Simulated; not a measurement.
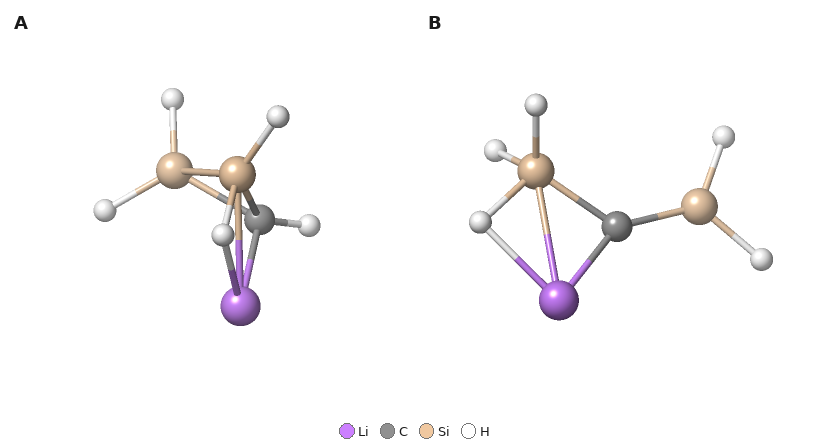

2 stationary structures of one formula. Geometries: PBE0-D4/def2-TZVP. Electronic energies: PBE0-D4/def2-TZVP, without zero-point energy. No frequency run is at hand to confirm each as a minimum. Each is one conformer, not always the lowest.

Rank them by energy, lowest first.

Answer. A is lowest; B lies 44.5 kJ/mol above it.

Give E(B) − E(A) in kJ/mol at these levels too: ωB97M-V/def2-TZVPP; B3LYP-D4/def2-TZVPP; RHF-CCSD(T) (frozen core)/def2-TZVPP; PBE0-D4/def2-TZVPP; r2SCAN-D4/def2-TZVPP; PBE0-D4/def2-TZVP; PBE-D4/def2-TZVPP.

```
                               level  E(B) − E(A) (kJ/mol)
                  ωB97M-V/def2-TZVPP                 +29.9
                 B3LYP-D4/def2-TZVPP                 +15.3
RHF-CCSD(T) (frozen core)/def2-TZVPP                 +22.5
                  PBE0-D4/def2-TZVPP                 +45.0
                r2SCAN-D4/def2-TZVPP                 +36.6
                   PBE0-D4/def2-TZVP                 +44.5
                   PBE-D4/def2-TZVPP                 +41.1
```

Time and hardware: 14 timed runs behind this (inputs of 9 atoms) took 2.2 to 29 s of wall time each (median 3.6 s), on 2 threads of Intel Xeon at 2.6 GHz. Among them: PBE-D4/def2-TZVPP (2 runs), 2.2 to 2.3 s each; CCSD(T)/def2-TZVPP (2 runs), 29 s each. Each time covers all that its run computed. The hosts were shared, and the program was a development build.
